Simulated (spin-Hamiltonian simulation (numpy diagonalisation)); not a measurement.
# A muon and two ¹H nuclei

Without an applied field, a muon's spin precesses in the fields of nearby nuclear moments. The curve is computed for a muon at rest with two ¹H nuclei 1.01 Å away that it sees at an angle of 116°, averaged over a powder.

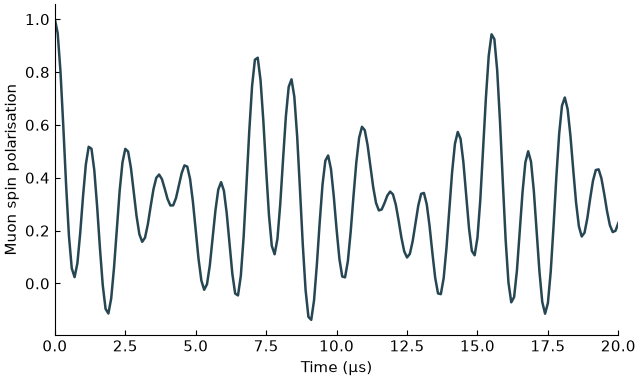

The polarisation first falls to 0.02 at 0.7 µs. Several frequencies overlap in the signal; the strongest parts are near 0.83 and 0.71 MHz. They scale with the dipolar frequency (μ₀/4π) h γ_μ γ_n / r³, 0.369 MHz for the ¹H nuclei, and so with 1/r³: the signal measures the distance to them. For this arrangement of nuclei a share of 0.30 doesn't oscillate.
